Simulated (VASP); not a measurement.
## How biaxial strain in the (001) plane changes CdTe (F-43m)

Strain engineering needs slopes: what does biaxial strain in the (001) plane do to the lattice and the band edges of CdTe?

Calculated with VASP 6.6.1; LDA; plane waves and PAW (Cd, Te), in the first sound run; inputs show where later runs differ.

## Step 1: Starting point

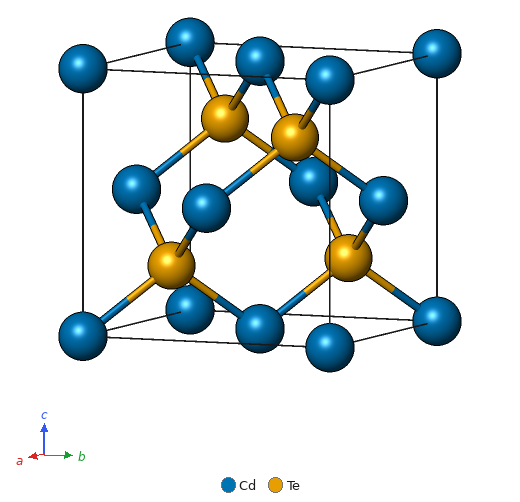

The starting structure, seen slightly off an axis (cadmium blue, tellurium orange). This picture shows the conventional cell, with its axes. Bonds to atoms that aren't drawn are left out. Some periodic images of atoms are drawn too.

Coordinates:

```xyz
2
Lattice="0.0000 3.2405 3.2405 3.2405 0.0000 3.2405 3.2405 3.2405 0.0000" Properties=species:S:1:pos:R:3 pbc="T T T"
Cd    0.0000    0.0000    0.0000
Te    1.6202    1.6202    1.6202
```

## Step 2: Relax the crystal, LDA

The series starts from the cell that this level prefers, so that zero strain is near zero stress.

This step took 2 runs in a row; the last is shown.

Level: LDA; plane waves and PAW (Cd, Te).

The input, INCAR:

```
SYSTEM = CdTe
PREC = Accurate
ENCUT = 450
EDIFF = 1E-07
NELM = 120
ISMEAR = 0
SIGMA = 0.02
LREAL = .FALSE.
ALGO = Normal
GGA = CA
NBANDS = 15
LASPH = .TRUE.
LORBIT = 11
LWAVE = .FALSE.
LCHARG = .FALSE.
KPAR = 8
IBRION = 2
NSW = 40
ISIF = 3
EDIFFG = -0.005
POTIM = 0.4
```

The input, POSCAR:

```
CdTe
1.0
    0.0000000000      3.2089821079      3.2089821079
    3.2089821079      0.0000000000      3.2089821079
    3.2089821079      3.2089821079      0.0000000000
Cd Te
1 1
Direct
    0.0000000000      0.0000000000      0.0000000000
    0.2500000000      0.2500000000      0.2500000000
```

The input, KPOINTS:

```
Automatic mesh
0
Gamma
8 8 8
0 0 0
```

The projector-augmented-wave data sets are Cd and Te (LDA family, release 64).

Started as:

```bash
> mpirun -np 8 vasp_std
```

Log:

```text
[banner, memory and clock lines left out]
running    8 mpi-ranks, on    1 nodes
[...]
|                                                                             |
|           W    W    AA    RRRRR   N    N  II  N    N   GGGG   !!!           |
|           W    W   A  A   R    R  NN   N  II  NN   N  G    G  !!!           |
|           W    W  A    A  R    R  N N  N  II  N N  N  G       !!!           |
|           W WW W  AAAAAA  RRRRR   N  N N  II  N  N N  G  GGG   !            |
|           WW  WW  A    A  R   R   N   NN  II  N   NN  G    G                |
|           W    W  A    A  R    R  N    N  II  N    N   GGGG   !!!           |
|                                                                             |
|     For optimal performance we recommend to set                             |
|       NCORE = 2 up to number-of-cores-per-socket                            |
|     NCORE specifies how many cores store one orbital (NPAR=cpu/NCORE).      |
|     This setting can greatly improve the performance of VASP for DFT.       |
[...]
DAV:   4    -0.629292908159E+01   -0.35194E-01   -0.35191E-01  1298   0.418E+00
[...]
DAV:  11    -0.605062394999E+01   -0.39073E-05   -0.20771E-05  1089   0.409E-02    0.319E-02
DAV:  12    -0.605062297959E+01    0.97040E-06   -0.21116E-06   998   0.121E-02    0.158E-02
DAV:  13    -0.605062291536E+01    0.64224E-07   -0.55036E-07  1017   0.340E-03
   1 F= -.60506229E+01 E0= -.60506229E+01  d E =-.605062E+01
[...]
N       E                     dE             d eps       ncg     rms          rms(c)
DAV:   1    -0.605075524931E+01   -0.13227E-03   -0.24533E-03  1038   0.600E-01    0.856E-02
DAV:   2    -0.605063910091E+01    0.11615E-03   -0.29544E-04  1003   0.256E-01    0.277E-02
DAV:   3    -0.605062797638E+01    0.11125E-04   -0.24067E-05  1017   0.491E-02    0.231E-02
DAV:   4    -0.605062611634E+01    0.18600E-05   -0.28907E-06   989   0.124E-02    0.382E-03
DAV:   5    -0.605062602085E+01    0.95496E-07   -0.28256E-07   946   0.684E-03
   2 F= -.60506260E+01 E0= -.60506260E+01  d E =-.310548E-05
 trial-energy change:   -0.000003  1 .order   -0.000004   -0.000013    0.000004
 step:   0.6571(harm=  0.7447)  dis= 0.00000  next Energy=    -6.050627 (dE=-0.391E-05)
 reached required accuracy - stopping structural energy minimisation
```

The job ended after 5.6 s (8 MPI ranks of AMD EPYC 7R43, shared host; peak memory 1.3 GiB).

Lines that name or quote the potential files are left out of all logs, and their timing lines are given in words.

OUTCAR, selected parts (step 2):

```text
  Total        0.0051087      0.0051087      0.0051087      0.0000000      0.0000000      0.0000000
  in kB        0.1239541      0.1239541      0.1239541      0.0000000      0.0000000      0.0000000
  external PRESSURE =       0.1239541 kB  Pullay stress =       0.0000000 kB

 POSITION                                       TOTAL-FORCE (eV/Angst)
 -----------------------------------------------------------------------------------
      3.20806      3.20806      6.41612        -0.000000     -0.000000     -0.000000
      1.60403      1.60403      1.60403         0.000000      0.000000      0.000000
 -----------------------------------------------------------------------------------
    total drift:                                0.000000      0.000000      0.000000

  FREE ENERGIE OF THE ION-ELECTRON SYSTEM (eV)
  ---------------------------------------------------
  free  energy   TOTEN  =        -6.0506260208 eV

  energy  without entropy=       -6.0506260208  energy(sigma->0) =       -6.05062602

 reached required accuracy - stopping structural energy minimisation

[... 3 further parts left out ...]
[key lines of the parts left out:]
E-fermi :   2.5537
```

This run gave:

```
energy(sigma→0) of the program : -6.0506 eV
stress, compression positive   : xx, yy, zz 0.01, 0.01, 0.01 GPa
volume                         : 66.032 Å³
ionic steps                    : 2
```

## Step 3: Strain along the normal, LDA

One member in full: the plane is strained by -2 %, and the strain along the normal is moved by secant steps until the normal stress is under 0.012 GPa or five steps are spent; the atoms relax at each step.

This step took 3 runs, each at a new trial strain with the atoms of the one before; the last is shown.

Level: LDA; plane waves and PAW (Cd, Te); cell typed or built by script.

Changes to INCAR since step 2:

```diff
@@ -15,7 +15,7 @@
 LCHARG = .FALSE.
-KPAR = 8
-IBRION = 2
-NSW = 40
-ISIF = 3
-EDIFFG = -0.005
-POTIM = 0.4
+KPAR = 2
+IBRION = 1
+NSW = 25
+ISIF = 2
+EDIFFG = -0.004
+POTIM = 0.3
```

The input, POSCAR:

```
CdTe
1.0
    0.0000000000      3.1438981040      3.2952389710
    3.1438981040      0.0000000000      3.2952389710
    3.1438981040      3.1438981040      0.0000000000
Cd Te
1 1
Direct
    0.0000000000      0.0000000000      0.0000000000
    0.2500000000      0.2500000000      0.2500000000
```

KPOINTS is that of step 2.

Started as:

```bash
> mpirun -np 2 vasp_std
```

Log:

```text
[banner, memory and clock lines left out]
running    2 mpi-ranks, on    1 nodes
[...]
LDA part: xc-table for (Slater(with rela. corr.)+CA(PZ))
 , standard interpolation
 POSCAR, INCAR and KPOINTS ok, starting setup
[...]
entering main loop
       N       E                     dE             d eps       ncg     rms          rms(c)
DAV:   1     0.960264751746E+02    0.96026E+02   -0.77782E+03  1794   0.930E+02
DAV:   2    -0.278275820047E+01   -0.98809E+02   -0.94605E+02  2127   0.244E+02
DAV:   3    -0.625298033012E+01   -0.34702E+01   -0.34648E+01  2120   0.476E+01
DAV:   4    -0.628628085554E+01   -0.33301E-01   -0.33299E-01  2696   0.414E+00
[...]
DAV:  11    -0.604243705152E+01   -0.36811E-05   -0.22138E-05  2337   0.440E-02    0.318E-02
DAV:  12    -0.604243606826E+01    0.98326E-06   -0.21622E-06  2004   0.133E-02    0.156E-02
DAV:  13    -0.604243599329E+01    0.74970E-07   -0.63890E-07  2176   0.404E-03
   1 F= -.60424360E+01 E0= -.60424360E+01  d E =-.604244E+01
 BRION: g(F)=  0.226E-47 g(S)=  0.000E+00
 reached required accuracy - stopping structural energy minimisation
```

Run time: 15 s. Hardware: 2 MPI ranks; peak memory 0.31 GiB; 30 s of CPU time.

OUTCAR, selected parts (step 3):

```text
  Total        0.3748042      0.3748042     -0.0014037      0.0000000     -0.0000000     -0.0000000
  in kB        9.2185200      9.2185200     -0.0345247      0.0000000     -0.0000000     -0.0000000
  external PRESSURE =       6.1341718 kB  Pullay stress =       0.0000000 kB

 POSITION                                       TOTAL-FORCE (eV/Angst)
 -----------------------------------------------------------------------------------
      0.00000      0.00000      0.00000         0.000000      0.000000     -0.000000
      1.57195      1.57195      1.64762        -0.000000     -0.000000      0.000000
 -----------------------------------------------------------------------------------
    total drift:                                0.000000      0.000000     -0.000000

  FREE ENERGIE OF THE ION-ELECTRON SYSTEM (eV)
  ---------------------------------------------------
  free  energy   TOTEN  =        -6.0424359933 eV

  energy  without entropy=       -6.0424359933  energy(sigma->0) =       -6.04243599

[... 1 part as in an earlier step ...]

[... 3 further parts left out ...]
[key lines of the parts left out:]
E-fermi :   2.7648
```

Numbers from this step:

| Property | Result |
| --- | --- |
| energy(sigma→0) of the program | -6.0424 eV |
| stress, compression positive | xx, yy, zz 0.92, 0.92, 0.00 GPa |
| ionic steps | 1 |

## Step 4: Band edges, TB-mBJ with spin-orbit coupling

Short lines in KPOINTS_OPT sample the zone centre along and across the axis, for masses, and the other valleys.

Level: TB-mBJ, spin-orbit coupling; plane waves and PAW (Cd, Te); cell typed or built by script.

The input, INCAR:

```
SYSTEM = CdTe
PREC = Accurate
ENCUT = 450
EDIFF = 1E-06
NELM = 150
ISMEAR = 0
SIGMA = 0.02
LREAL = .FALSE.
ALGO = Normal
METAGGA = MBJ
LASPH = .TRUE.
LNONCOLLINEAR = .TRUE.
MAGMOM = 0 0 0 0 0 0
NBANDS = 28
GGA_COMPAT = .FALSE.
LSORBIT = .TRUE.
LWAVE = .FALSE.
LCHARG = .FALSE.
KPAR = 2
```

POSCAR is that of step 3.

The input, KPOINTS:

```
Automatic mesh
0
Gamma
7 7 7
0 0 0
```

The input, KPOINTS_OPT:

```
Line mode
6
Line-mode
Reciprocal
  0.00000000   0.00000000   0.00000000
  0.02622268   0.02622268  -0.00000000

  0.00000000   0.00000000   0.00000000
  0.00000000  -0.02501835  -0.02501835

  0.31000000   0.31000000   0.00000000
  0.50000000   0.50000000   0.00000000

  0.00000000   0.31000000   0.31000000
  0.00000000   0.50000000   0.50000000

  0.45000000   0.45000000   0.45000000
  0.50000000   0.50000000   0.50000000

  0.45000000   0.00000000   0.00000000
  0.50000000   0.00000000   0.00000000

  0.42500000   0.42500000   0.00000000
  0.42500000   0.45001835   0.02501835

  0.50000000   0.50000000   0.50000000
  0.48230936   0.51769064   0.50000000
```

Started as:

```bash
> mpirun -np 2 vasp_ncl
```

Log:

```text
[banner, memory and clock lines left out]
running    2 mpi-ranks, on    1 nodes
[...]
|                                                                             |
|               ----> ADVICE to this user running VASP <----                  |
|                                                                             |
|     You enforced a specific xc type in the INCAR file but a different       |
|     [... a line on the potential file left out ...]
|     I HOPE YOU KNOW WHAT YOU ARE DOING!                                     |
|                                                                             |

 LDA part: xc-table for (None), standard interpolation
 POSCAR, INCAR and KPOINTS ok, starting setup
[...]
entering main loop
       N       E                     dE             d eps       ncg     rms          rms(c)
DAV:   1    -0.459224468672E+02   -0.45922E+02   -0.75662E+03  3256   0.101E+03
DAV:   2    -0.152197414991E+03   -0.10627E+03   -0.10280E+03  3556   0.271E+02
DAV:   3    -0.156956334370E+03   -0.47589E+01   -0.47283E+01  3868   0.581E+01
DAV:   4    -0.157008731254E+03   -0.52397E-01   -0.52377E-01  3876   0.543E+00
[...]
DAV:  38    -0.155632269079E+03   -0.11645E-04   -0.14674E-10  1624   0.806E-05    0.126E-04
DAV:  39    -0.155632281240E+03   -0.12161E-04   -0.56826E-11  1624   0.591E-05    0.691E-05
DAV:  40    -0.155632281884E+03   -0.64452E-06   -0.18774E-11  1624   0.360E-05
   1 F= -.15563228E+03 E0= -.15563228E+03  d E =-.883304E-17  mag=     0.0000    -0.0000     0.0000
 Start KPOINTS_OPT (optional k-point list driver)
k-point batch [1-48\48]
       N       E                     dE             ncg
DAV:   1     0.256684845920E+04   -0.13197E+05     2744
DAV:   2    -0.260562883848E+04   -0.51725E+04     3044
DAV:   3    -0.283296739377E+04   -0.22734E+03     3160
DAV:   4    -0.283536746630E+04   -0.24001E+01     3444
DAV:   5    -0.283540516363E+04   -0.37697E-01     3076
DAV:   6    -0.283540634296E+04   -0.11793E-02     3348
DAV:   7    -0.283540638699E+04   -0.44033E-04     3064
DAV:   8    -0.283540638886E+04   -0.18643E-05     2484
DAV:   9    -0.283540638895E+04   -0.92444E-07     2040
```

Elapsed: 10 min, on 2 MPI ranks; peak memory 0.87 GiB.

Parts of OUTCAR (step 4):

```text
  LATTYP: Found a body centered tetragonal cell.
 ALAT       =     4.4461433374
 C/A-ratio  =     1.4822909299

 Subroutine GETGRP returns: Found  8 space group operations
 (whereof  8 operations were pure point group operations)

The static configuration has the point symmetry D_2d.

 Found     58 irreducible k-points:

   k-points           NKPTS =     58   k-points in BZ     NKDIM =     58   number of bands    NBANDS=     28

   dimension x,y,z NGX =    32 NGY =   32 NGZ =   32
   dimension x,y,z NGXF=    64 NGYF=   64 NGZF=   64

   ENCUT  =  450.0 eV  33.07 Ry    5.75 a.u.   7.88  7.88  7.69*2*pi/ulx,y,z

   NELECT =      18.0000    total number of electrons

 E-fermi :   3.3699

 k-point     1 :       0.0000    0.0000    0.0000
  band No.  band energies     occupation
    ...
     14       2.3726      1.00000
     15       3.1571      1.00000
     16       3.1571      1.00000
     17       3.2623      1.00000
     18       3.2623      1.00000
     19       4.8748      0.00000
     20       4.8748      0.00000
     21       7.8724      0.00000
     22       7.8724      0.00000
     23       8.1553      0.00000
    ...

 k-point     2 :       0.1429    0.0000    0.0000
  band No.  band energies     occupation
    ...
     14       1.6274      1.00000
     15       2.5590      1.00000
     16       2.5969      1.00000
     17       3.0338      1.00000
     18       3.0531      1.00000
     19       5.6318      0.00000
     20       5.6354      0.00000
     21       8.0495      0.00000
     22       8.1651      0.00000
     23       8.2431      0.00000
    ...

  Total      -13.5419751    -13.5419751    -13.9748553      0.0000000     -0.0000000      0.0000000
  in kB     -333.0724871   -333.0724871   -343.7194190      0.0000000     -0.0000000      0.0000000
  external PRESSURE =    -336.6214644 kB  Pullay stress =       0.0000000 kB

 POSITION                                       TOTAL-FORCE (eV/Angst)
 -----------------------------------------------------------------------------------
      0.00000      0.00000      0.00000         0.000000      0.000000      0.000000
      1.57195      1.57195      1.64762        -0.000000     -0.000000     -0.000000
 -----------------------------------------------------------------------------------
    total drift:                                0.000000      0.000000      0.000000

  FREE ENERGIE OF THE ION-ELECTRON SYSTEM (eV)
  ---------------------------------------------------
  free  energy   TOTEN  =      -155.6322818841 eV

  energy  without entropy=     -155.6322818841  energy(sigma->0) =     -155.63228188

 Spin-Orbit-Coupling matrix elements
 Ion:    1  E_soc:     -0.0585277
 Ion:    2  E_soc:     -0.1866995

[... 1 part as in an earlier step ...]

[... 7 further parts left out ...]
```

## Step 5: Band edges, r2SCAN with spin-orbit coupling

Short lines in KPOINTS_OPT sample the zone centre along and across the axis, for masses, and the other valleys.

Level: r2SCAN, spin-orbit coupling; plane waves and PAW (Cd, Te); cell typed or built by script.

Changes to INCAR since step 4:

```diff
@@ -4,3 +4,3 @@
 EDIFF = 1E-06
-NELM = 150
+NELM = 100
 ISMEAR = 0
@@ -9,3 +9,3 @@
 ALGO = Normal
-METAGGA = MBJ
+METAGGA = R2SCAN
 LASPH = .TRUE.
```

POSCAR is that of step 4.

KPOINTS is that of step 4.

KPOINTS_OPT is that of step 4.

Started as:

```bash
> mpirun -np 2 vasp_ncl
```

Log:

```text
[banner, memory and clock lines left out]
running    2 mpi-ranks, on    1 nodes
[...]
[... a notice as in an earlier step ...]

 LDA part: xc-table for (None), standard interpolation
 POSCAR, INCAR and KPOINTS ok, starting setup
[...]
entering main loop
       N       E                     dE             d eps       ncg     rms          rms(c)
DAV:   1    -0.680708027270E+03   -0.68071E+03   -0.77075E+03  3256   0.103E+03
DAV:   2    -0.789991068570E+03   -0.10928E+03   -0.10545E+03  3528   0.274E+02
DAV:   3    -0.795194766667E+03   -0.52037E+01   -0.51709E+01  3888   0.617E+01
DAV:   4    -0.795251203871E+03   -0.56437E-01   -0.56415E-01  3840   0.575E+00
[...]
DAV:  14    -0.790790152943E+03   -0.43652E-05   -0.16940E-05  3376   0.573E-02    0.202E-02
DAV:  15    -0.790790150802E+03    0.21408E-05   -0.59746E-06  3504   0.391E-02    0.712E-03
DAV:  16    -0.790790150816E+03   -0.14450E-07   -0.18353E-07  1656   0.327E-03
   1 F= -.79079015E+03 E0= -.79079015E+03  d E =-.293903E-17  mag=    -0.0000     0.0000    -0.0000
 Start KPOINTS_OPT (optional k-point list driver)
k-point batch [1-48\48]
       N       E                     dE             ncg
DAV:   1     0.226075568792E+04   -0.13503E+05     2704
DAV:   2    -0.309351366498E+04   -0.53543E+04     3040
DAV:   3    -0.333550512697E+04   -0.24199E+03     3200
DAV:   4    -0.333819432392E+04   -0.26892E+01     3496
DAV:   5    -0.333822152741E+04   -0.27203E-01     2984
DAV:   6    -0.333822237261E+04   -0.84520E-03     3424
DAV:   7    -0.333822239549E+04   -0.22880E-04     2744
DAV:   8    -0.333822239641E+04   -0.92236E-06     2088
```

The job ended after 15 min (2 MPI ranks; peak memory 0.86 GiB; 30 min of CPU time).

From OUTCAR (step 5):

```text
  Total        1.6002953      1.6002953      1.2998654      0.0000000      0.0000000     -0.0000000
  in kB       39.3601616     39.3601616     31.9709192      0.0000000      0.0000000     -0.0000000
  external PRESSURE =      36.8970808 kB  Pullay stress =       0.0000000 kB

 POSITION                                       TOTAL-FORCE (eV/Angst)
 -----------------------------------------------------------------------------------
      0.00000      0.00000      0.00000        -0.000000     -0.000000     -0.000000
      1.57195      1.57195      1.64762         0.000000      0.000000      0.000000
 -----------------------------------------------------------------------------------
    total drift:                                0.000000      0.000000     -0.000000

  FREE ENERGIE OF THE ION-ELECTRON SYSTEM (eV)
  ---------------------------------------------------
  free  energy   TOTEN  =      -790.7901508162 eV

  energy  without entropy=     -790.7901508162  energy(sigma->0) =     -790.79015082

[... 2 parts as in an earlier step ...]

[... 1 further part left out ...]
[key lines of the parts left out:]
E-fermi :   3.0584
```

Numbers from this step:

| Property | Result |
| --- | --- |
| energy(sigma→0) of the program | -790.7902 eV |
| stress, compression positive | xx, yy, zz 3.94, 3.94, 3.20 GPa |

The run ends at a pressure of 3.69 GPa.

(Continued in part 2 of 2.)

[Lines on the potential files, build, host, timing and source positions are cut from VASP's logs without a mark.]

[Logs are printed without paths, hosts, clocks, repeated set-up lines and the standing remarks that a program may print on its own settings, such as how far it seeks lower states.]

[Hosts, paths, dates, database ids (printed as entryN), source tags and the programs' standing remarks are cut or masked in the printed files.]

[In band tables of VASP the shares of atoms and orbitals are scaled to a sum of 1 inside the atoms' spheres.]
